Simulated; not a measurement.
# What ZrPbO3 in Imma, a phase reached by a soft mode distorts into, part 2 of 3

Wanted: the energy along a soft mode of ZrPbO3 in Imma, a phase reached by a soft mode and the structure at the end.

DFT PBEsol, scalar-relativistic, plane waves, PAW; PAW set soft_1.

So far. Step 4 (The mode frozen in, largest atomic shift 0.22 Å): The run ends at a pressure of 0.38 GPa, with forces up to 0.12 eV/Å.

The structure was built from a prototype and need not be the compound's stable phase.

**5. Energy along the mode, all amplitudes (two of the runs are shown above)**

An imaginary frequency means negative curvature, so the energy should fall and then rise again as anharmonic terms take over.

Numbers from this step:

| Property | Result |
| --- | --- |
| depth at the lowest point sampled | 1.883 meV/atom |
| largest atomic shift at that point | 0.22 Å |

The energy from the parent by largest atomic shift:

```csv
largest atomic shift (Å),energy from the parent (meV/atom)
0.000,0
0.040,-0.093
0.080,-0.361
0.140,-0.999
0.220,-1.88
0.320,-1.57
0.450,6.53
```

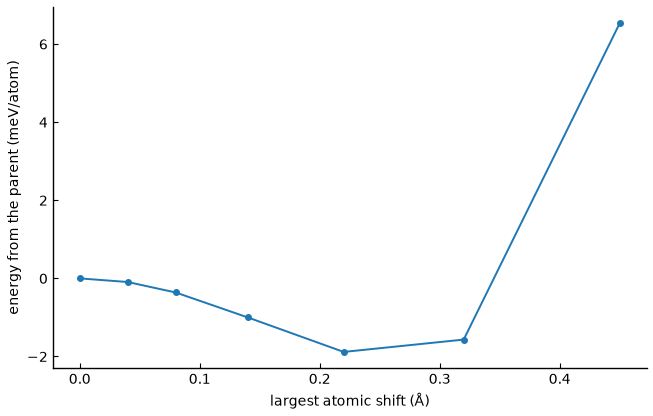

Energy from the parent against largest atomic shift.

Displacement at unit largest shift by atom:

```csv
atom,x (Å),y (Å),z (Å),size
Pb1,0.27,0.00,0.00,0.27
Pb2,0.27,0.00,0.00,0.27
Zr3,-0.22,0.00,0.00,0.22
Zr4,-0.22,0.00,0.00,0.22
O5,-1.00,0.00,0.00,1.00
O6,-1.00,0.00,0.00,1.00
O7,-0.60,0.00,0.12,0.61
O8,-0.60,0.00,0.12,0.61
O9,-0.60,0.00,-0.12,0.61
O10,-0.60,0.00,-0.12,0.61
```

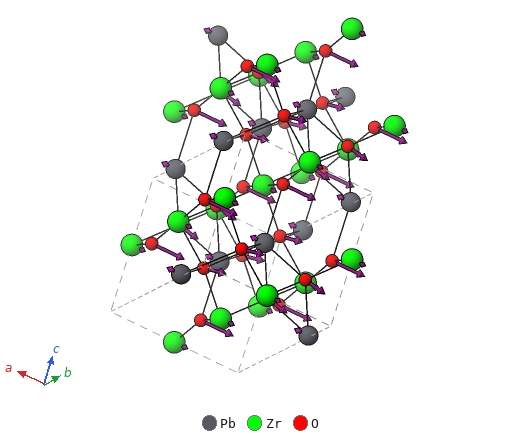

Displacement at unit largest shift as arrows, the longest 1 Å. 1×1×2 conventional cells are drawn. Some periodic images of atoms are drawn too.

The lowest of the steps tried is at 0.22 Å, 1.88 meV/atom below the parent; the bottom of the well need not coincide with a step.

**6. Relaxing from the distorted cell**

Starting from the lowest point found, all atoms and the cell are let go, so that strain and other modes of the same symmetry can join in.

File input.yaml:

```yaml
crystal:
  lattice:
    - [-2.9128207747, 4.0785880004, 2.9351040505]
    - [2.9128207747, -4.0785880004, 2.9351040505]
    - [2.9128207747, 4.0785880004, -2.9351040505]
  atoms:
    - { symbol: Pb, position: [0.767794818, 0.0278484604, 0.7600536424] }
    - { symbol: Pb, position: [0.232205182, 0.9922588244, 0.2600536424] }
    - { symbol: Zr, position: [0.5, 0.4917378202, -0.0082621798] }
    - { symbol: Zr, position: [0.0, 0.4917378202, 0.4917378202] }
    - { symbol: O, position: [0.6725361005, 0.3847720194, 0.2122359189] }
    - { symbol: O, position: [0.3274638995, 0.5396998184, 0.7122359189] }
    - { symbol: O, position: [0.8003995951, -0.0182243979, 0.2732939968] }
    - { symbol: O, position: [0.2084816053, -0.0182243979, 0.681376007] }
    - { symbol: O, position: [0.1996004049, 0.4728944017, 0.181376007] }
    - { symbol: O, position: [0.7915183947, 0.4728944017, 0.7732939968] }
kpoints:
  mp_grid: { grid: [8, 8, 8] }
hamiltonian:
  xc: pbesol
  pseudopotentials: { kind: paw, paw: { folder: soft_1 }, xc_functional: pbe }
scf:
  occupations: { method: fixed }
output:
  forces: true
  stress: true
  eigenvalues: true
relax:
  adjacent_minimum: "off"
  f_tol: 0.002
  max_steps: 120
  cell: { stress_tol: 0.03 }
```

On the command line:

```console
$ dft run input.yaml --threads 8 --pin off --max-ram 16384MiB --backend cpu --events-out ev --progress --plain --runs-dir out
```

Numbers of over 12 decimals in the logs are rounded to 6 here.

Log:

```text
[...]
Crystal: 10 atoms, lattice volume = 139.478 Å³
Basis set: ecut = 420 eV, 2725 PW (Γ), exchange–correlation on 80×80×80 points (8 copies of the dense FFT grid, shifted against one another)
Bands: 54, of which v1, the nominal top of the filled ones, is band 44 counted from 1 (43 counted from 0)
Symmetry: 4 space group operations
[...]
k-points: 95 of 512 (time reversal used)
[...]
SCF iter   1: F=—  HF=-35148.451518 eV  |F-HF|=—  |Δ(HF+E_count)|=         —  Δρ=5.12e-2  dr2=5.86e0  ethr=3.10e-3  ⟨swp⟩=5.0  Hψ=16756  notcnv=0  defer=669
[...]
SCF iter   9: F=-35146.625441 eV  HF=-35146.625441 eV  |F-HF|=9.60e-10  |Δ(HF+E_count)|=   1.50e-7  Δρ=3.31e-6  dr2=1.90e-8  ethr=1.14e-10  ⟨swp⟩=13.3  Hψ=30428  notcnv=0
SCF 1 converged in 9 iterations: F = -35146.625441 eV  dr2 = 1.90e-8
[...]
relax step   1: F+E_penalty+E_count = -35146.62544089 eV  Δ(F+E_penalty+E_count) = +0.000e0 eV  max|allowed force component| = 9.982e-2 eV/Å  Δτ_max = 0.0000 Å  P = +0.383 GPa  Ω = 139.478 Å³  (9 SCF iters, dr2 threshold 1.00e-7 eV, accepted)
Crystal: 10 atoms, lattice volume = 140.535 Å³
[...]
iter 1 solved again at ethr=7.47e-6 eV; its pass at ethr=3.10e-3 eV (dr2=6.57e-3 eV) is discarded
[...]
SCF iter   6: F=-35146.635498 eV  HF=-35146.635498 eV  |F-HF|=3.44e-7  |Δ(HF+E_count)|=   1.09e-6  Δρ=2.63e-5  dr2=9.59e-7  ethr=1.14e-9  ⟨swp⟩=12.2  Hψ=35371  notcnv=0
SCF 2 converged in 6 iterations: F = -35146.635498 eV  dr2 = 9.59e-7
[...]
relax step   2: F+E_penalty+E_count = -35146.63549769 eV  Δ(F+E_penalty+E_count) = -1.006e-2 eV  max|allowed force component| = 9.664e-2 eV/Å  Δτ_max = 0.0440 Å  P = -0.423 GPa  Ω = 140.535 Å³  energy of the carried Pulay correction = -2.154e-3 eV  (6 SCF iters, dr2 threshold 1.00e-6 eV, accepted)
Crystal: 10 atoms, lattice volume = 140.667 Å³
[...]
SCF iter   5: F=-35146.642392 eV  HF=-35146.642392 eV  |F-HF|=2.27e-8  |Δ(HF+E_count)|=   2.70e-7  Δρ=2.10e-5  dr2=4.17e-7  ethr=9.16e-10  ⟨swp⟩=13.2  Hψ=32132  notcnv=0
SCF 3 converged in 5 iterations: F = -35146.642392 eV  dr2 = 4.17e-7
relax step   3: F+E_penalty+E_count = -35146.64239155 eV  Δ(F+E_penalty+E_count) = -6.894e-3 eV  max|allowed force component| = 1.134e-1 eV/Å  Δτ_max = 0.0155 Å  P = -0.388 GPa  Ω = 140.667 Å³  energy of the carried Pulay correction = -2.421e-3 eV  (5 SCF iters, dr2 threshold 8.06e-7 eV, accepted)
[... from here on, the SCF cycles and remarks between the steps are left out ...]
relax step   4: F+E_penalty+E_count = -35146.65050353 eV  Δ(F+E_penalty+E_count) = -8.112e-3 eV  max|allowed force component| = 7.459e-2 eV/Å  Δτ_max = 0.0484 Å  P = -1.211 GPa  Ω = 141.945 Å³  energy of the carried Pulay correction = -5.000e-3 eV  (6 SCF iters, dr2 threshold 8.04e-7 eV, accepted)
relax step   5: F+E_penalty+E_count = -35146.58515843 eV  Δ(F+E_penalty+E_count) = +6.535e-2 eV  max|allowed force component| = 6.092e-1 eV/Å  Δτ_max = 0.1715 Å  P = +0.593 GPa  Ω = 143.117 Å³  energy of the carried Pulay correction = -7.346e-3 eV  (8 SCF iters, dr2 threshold 1.00e-6 eV, rejected (line search))
relax step   6: F+E_penalty+E_count = -35146.67297170 eV  Δ(F+E_penalty+E_count) = -2.247e-2 eV  max|allowed force component| = 5.564e-2 eV/Å  Δτ_max = 0.0858 Å  P = +0.498 GPa  Ω = 141.597 Å³  energy of the carried Pulay correction = -4.300e-3 eV  (11 SCF iters, accepted)
relax step   7: F+E_penalty+E_count = -35146.67367961 eV  Δ(F+E_penalty+E_count) = -7.079e-4 eV  max|allowed force component| = 7.680e-3 eV/Å  Δτ_max = 0.0080 Å  P = -0.013 GPa  Ω = 141.975 Å³  energy of the carried Pulay correction = -5.060e-3 eV  (5 SCF iters, dr2 threshold 1.00e-6 eV, accepted)
relax step   8: F+E_penalty+E_count = -35146.67339666 eV  Δ(F+E_penalty+E_count) = +2.830e-4 eV  max|allowed force component| = 3.569e-2 eV/Å  Δτ_max = 0.0080 Å  P = +0.050 GPa  Ω = 142.008 Å³  energy of the carried Pulay correction = -5.128e-3 eV  (6 SCF iters, dr2 threshold 3.08e-8 eV, rejected (line search))
relax step   9: F+E_penalty+E_count = -35146.67375696 eV  Δ(F+E_penalty+E_count) = -7.735e-5 eV  max|allowed force component| = 1.357e-3 eV/Å  Δτ_max = 0.0025 Å  P = +0.014 GPa  Ω = 141.977 Å³  energy of the carried Pulay correction = -5.064e-3 eV  (8 SCF iters, accepted)
relax step  10: F+E_penalty+E_count = -35146.67945740 eV  Δ(F+E_penalty+E_count) = -5.700e-3 eV  max|allowed force component| = 1.228e-3 eV/Å  Δτ_max = 0.0000 Å  P = +0.086 GPa  Ω = 141.977 Å³  stress off target by 1.14e-1 GPa  SCF on the basis re-selected at this cell (its energy is not comparable with the rows above)  (6 SCF iters)
relax step  11: F+E_penalty+E_count = -35146.67924188 eV  Δ(F+E_penalty+E_count) = +2.155e-4 eV  max|allowed force component| = 2.955e-3 eV/Å  Δτ_max = 0.0029 Å  P = +0.008 GPa  Ω = 142.102 Å³  energy of the carried Pulay correction = -2.499e-4 eV  (6 SCF iters, dr2 threshold 3.22e-8 eV, accepted)
relax step  12: F+E_penalty+E_count = -35146.67925008 eV  Δ(F+E_penalty+E_count) = -8.203e-6 eV  max|allowed force component| = 2.817e-3 eV/Å  Δτ_max = 0.0015 Å  P = -0.015 GPa  Ω = 142.098 Å³  energy of the carried Pulay correction = -2.427e-4 eV  (7 SCF iters, dr2 threshold 5.46e-10 eV, accepted)
relax step  13: F+E_penalty+E_count = -35146.67926490 eV  Δ(F+E_penalty+E_count) = -1.481e-5 eV  max|allowed force component| = 1.894e-4 eV/Å  Δτ_max = 0.0004 Å  P = -0.000 GPa  Ω = 142.092 Å³  energy of the carried Pulay correction = -2.307e-4 eV  (5 SCF iters, dr2 threshold 4.96e-10 eV, accepted)
[...]
SCF iter   4: F=-35146.679511 eV  HF=-35146.679511 eV  |F-HF|=0.00e0  |Δ(HF+E_count)|=   1.61e-8  Δρ=1.12e-7  dr2=1.41e-11  ethr=1.00e-12  ⟨swp⟩=10.3  Hψ=30382  notcnv=0
SCF 14 converged in 4 iterations: F = -35146.679511 eV  dr2 = 1.41e-11
relax step  14: F+E_penalty+E_count = -35146.67951130 eV  Δ(F+E_penalty+E_count) = -2.464e-4 eV  max|allowed force component| = 1.909e-4 eV/Å  Δτ_max = 0.0000 Å  P = +0.001 GPa  Ω = 142.092 Å³  stress off target by 2.24e-3 GPa  SCF on the basis re-selected at this cell (its energy is not comparable with the rows above)  (4 SCF iters)
[...]
SCF converged after 4 iterations
Free energy (F): -35146.679511 eV
[...]
Internal energy: -35146.679511 eV  (E = F + TS)
E sigma→0 (E₀):  -35146.679511 eV
Fermi energy:    9.915009 eV
[...]
--- Forces (eV/Å), atoms counted from 1 ---
  atom   1  Pb     0.00009562     0.00000000    -0.00019094
  atom   2  Pb     0.00009562     0.00000000     0.00019094
  atom   3  Zr    -0.00009440     0.00000000     0.00000000
  atom   4  Zr    -0.00009440     0.00000000     0.00000000
  atom   5  O      0.00000416     0.00000000     0.00007268
  atom   6  O      0.00000416     0.00000000    -0.00007268
  atom   7  O     -0.00000291     0.00003636     0.00000739
  atom   8  O     -0.00000291    -0.00003636     0.00000739
  atom   9  O     -0.00000291    -0.00003636    -0.00000739
  atom  10  O     -0.00000291     0.00003636    -0.00000739
  max |Σ_I F_I| component: 8.79e-7 eV/Å
--- Stress (GPa, compression-positive) ---
        0.002242      -0.000000      -0.000000
       -0.000000       0.001199      -0.000000
       -0.000000      -0.000000      -0.000239
  P = ⅓ Tr σ = 0.0011 GPa (0.011 kbar)
--- Band table (eV; the first three rows and the last of 95) ---
  k-point 0: bands = [... 40 lower, 9.0054, 9.1874, 9.3666, 9.4070, 13.2873, 13.5627, 13.7403, 15.7794, ... 6 higher]
  k-point 1: bands = [... 40 lower, 8.9398, 9.1505, 9.3103, 9.4075, 13.4299, 13.6426, 13.7844, 15.3291, ... 6 higher]
  k-point 2: bands = [... 40 lower, 8.9321, 9.0719, 9.1442, 9.4156, 13.7539, 13.7819, 13.9671, 14.4571, ... 6 higher]
  k-point 94: bands = [... 40 lower, 8.8421, 9.0168, 9.3162, 9.9150, 12.6251, 13.6955, 14.4553, 14.6133, ... 6 higher]
--- Relaxed structure (12 steps of the walk, 10 accepted, 2 SCFs on fresh bases) ---
  F+E_penalty+E_count = -35146.67951130 eV   max|allowed force component| = 1.909e-4 eV/Å   (the final SCF, on the basis selected at the relaxed cell)
  cell:  # Å, volume = 142.0922 Å³
    - [-2.952927, 4.090180, 2.941136]
    - [2.952927, -4.090180, 2.941136]
    - [2.952927, 4.090180, -2.941136]
  atoms:
    - { symbol: Pb, position: [0.758622, 0.048365, 0.789743] }
    - { symbol: Pb, position: [0.241378, 1.031120, 0.289743] }
    - { symbol: Zr, position: [0.500000, 0.496003, -0.00399733] }
    - { symbol: Zr, position: [0, 0.496003, 0.496003] }
    - { symbol: O, position: [0.691401, 0.390956, 0.199556] }
    - { symbol: O, position: [0.308599, 0.508155, 0.699556] }
    - { symbol: O, position: [0.794478, -0.022229, 0.250104] }
    - { symbol: O, position: [0.227667, -0.022229, 0.683293] }
    - { symbol: O, position: [0.205522, 0.455626, 0.183293] }
    - { symbol: O, position: [0.772333, 0.455626, 0.750104] }
```

It took 2.1 min on 8 threads of Arm Neoverse V2, shared host; peak memory 1 GiB; 17 min of CPU time.

The steps of the relaxation:

```csv
step,energy less that of the first step (eV),largest force component (eV/Å),pressure (GPa),volume (Å³)
1,0.0000,0.0998,0.38,139.48
2,-0.0101,0.0966,-0.42,140.54
3,-0.0170,0.1134,-0.39,140.67
4,-0.0251,0.0746,-1.21,141.94
5,0.0403,0.6092,0.59,143.12
6,-0.0475,0.0556,0.50,141.60
7,-0.0482,0.0077,-0.01,141.97
8,-0.0480,0.0357,0.05,142.01
9,-0.0483,0.0014,0.01,141.98
10*,-0.0540,0.0012,0.09,141.98
11,-0.0538,0.0030,0.01,142.10
12,-0.0538,0.0028,-0.01,142.10
13,-0.0538,0.0002,0.00,142.09
14*,-0.0541,0.0002,0.00,142.09
```

Relaxation steps marked * repeat the geometry before them on a plane-wave basis chosen anew for their cell, so energy and pressure can jump there. Relaxation steps 5, 8 were tried and not accepted.

Forces are held to the 4 operations that the run works with; a distortion that breaks them can't arise in this run.

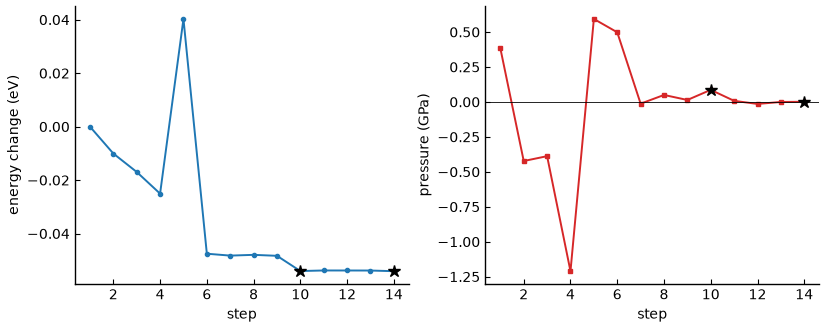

Energy and pressure along the relaxation. Stars mark steps on a basis chosen anew.

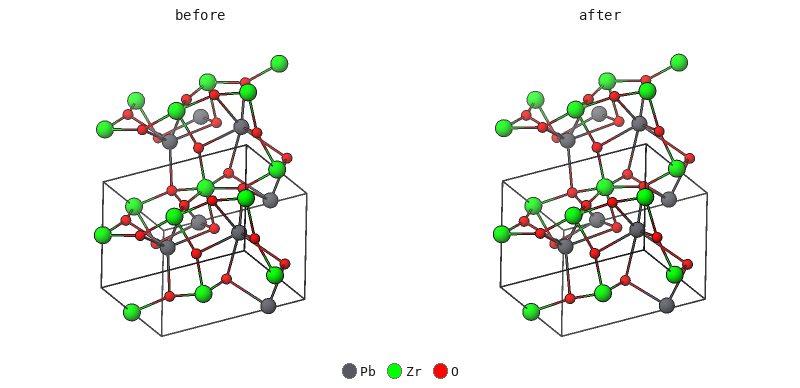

The structure before and after the relaxation, drawn at the same scale.

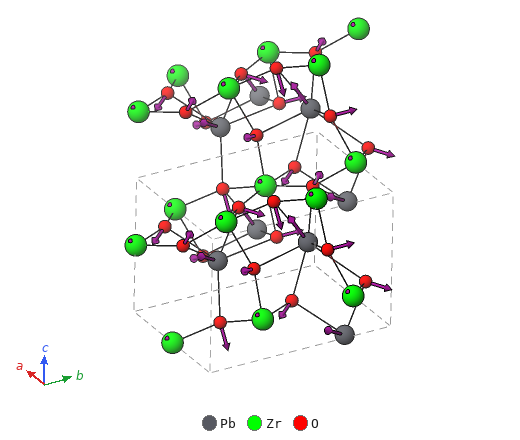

Displacements in the relaxation, exaggerated, measured against the changing cell; the longest in the cell stands for 0.18 Å. 1×1×2 conventional cells are drawn. Some periodic images of atoms are drawn too.

```csv
"conventional cell, symmetrised",before,after,change
a (Å),8.157,8.180,+0.3 %
b (Å),5.870,5.882,+0.2 %
c (Å),5.826,5.906,+1.4 %
volume (Å³/atom),13.95,14.21,+1.9 %
```

The atoms that moved most (Å, as changes of fractional coordinates times the final cell):

```csv
atom,dx,dy,dz,length
Pb1,0.175,0.000,-0.054,0.183
Pb2,0.175,0.000,0.054,0.183
O5,-0.075,0.000,0.111,0.134
O6,-0.075,0.000,-0.111,0.134
O7,-0.063,-0.103,0.039,0.127
O9,-0.063,0.103,-0.039,0.127
O10,-0.063,-0.103,-0.039,0.127
O8,-0.063,0.103,0.039,0.127
```

Numbers from this step:

```
pressure          : 0.001068 GPa
gap on the k-mesh : 2.710 eV
volume per atom   : 14.21 Å³
```

The distorted start has space group Ima2; the relaxation ends in Ima2.

**7. The new phase in its own primitive cell**

The relaxed structure is symmetrised, reduced to its primitive cell and relaxed tightly, as its phonons need.

File input.yaml:

```yaml
crystal:
  lattice:
    - [-4.0901801574, 2.9411361106, 2.952927146]
    - [4.0901801574, -2.9411361106, 2.952927146]
    - [4.0901801574, 2.9411361106, -2.952927146]
  atoms:
    - { symbol: Pb, position: [0.0483647358, 0.7897425304, 0.7586222054] }
    - { symbol: Pb, position: [0.031120325, 0.2897425304, 0.2413777946] }
    - { symbol: Zr, position: [0.4960026709, 0.9960026709, 0.5] }
    - { symbol: Zr, position: [0.4960026709, 0.4960026709, 0.0] }
    - { symbol: O, position: [0.390956499, 0.1995555272, 0.6914009718] }
    - { symbol: O, position: [0.5081545554, 0.6995555272, 0.3085990282] }
    - { symbol: O, position: [0.9777710287, 0.2501037168, 0.7944780887] }
    - { symbol: O, position: [0.9777710287, 0.68329294, 0.2276673119] }
    - { symbol: O, position: [0.4556256281, 0.18329294, 0.2055219113] }
    - { symbol: O, position: [0.4556256281, 0.7501037168, 0.7723326881] }
kpoints:
  mp_grid: { grid: [6, 6, 6] }
hamiltonian:
  xc: pbesol
  pseudopotentials: { kind: paw, paw: { folder: soft_1 }, xc_functional: pbe }
scf:
  occupations: { method: fixed }
output:
  forces: true
  stress: true
  eigenvalues: true
relax:
  adjacent_minimum: "off"
  f_tol: 0.001
  max_steps: 60
  cell: { stress_tol: 0.01 }
```

Log:

```text
[...]
Crystal: 10 atoms, lattice volume = 142.092 Å³
Basis set: ecut = 420 eV, 2737 PW (Γ), exchange–correlation on 80×80×80 points (8 copies of the dense FFT grid, shifted against one another)
Bands: 54, of which v1, the nominal top of the filled ones, is band 44 counted from 1 (43 counted from 0)
Symmetry: 4 space group operations
[...]
k-points: 46 of 216 (time reversal used)
[...]
- { symbol: Zr, position: [0.4960026709, 0.4960026709, 0.0] }
    - { symbol: O, position: [0.390956, 0.199556, 0.6914009718] }
    - { symbol: O, position: [0.508155, 0.6995555272, 0.308599] }
    - { symbol: O, position: [0.977771, 0.250104, 0.794478] }
    - { symbol: O, position: [0.977771, 0.68329294, 0.2276673119] }
    - { symbol: O, position: [0.455626, 0.183293, 0.2055219113] }
    - { symbol: O, position: [0.455626, 0.7501037168, 0.7723326881] }
[key lines of the parts left out:]
SCF converged after 7 iterations
Free energy (F): -35146.679504 eV
Fermi energy:    9.915014 eV
P = ⅓ Tr σ = 0.0011 GPa (0.011 kbar)
```

Run time: 10 s. Hardware: 8 threads; peak memory 0.76 GiB; 79 s of CPU time.

Little changed from the start: no atom moved by 0.005 Å and no cell edge by 0.1 %.

This step gave:

| Quantity | Value |
| --- | --- |
| pressure | 0.001105 GPa |
| direct gap on mesh | 2.710 eV |

The largest force component left is 0.20 meV/Å and the pressure is 0.001 GPa, within the tolerances set. The cell now holds 14.21 Å³/atom.

(Continued in part 3 of 3.)

[Logs are printed without paths, hosts, clocks, repeated set-up lines and the standing remarks that a program may print on its own settings, such as how far it seeks lower states.]

[Hosts, paths, dates, database ids (printed as entryN), source tags and the programs' standing remarks are cut or masked in the printed files.]
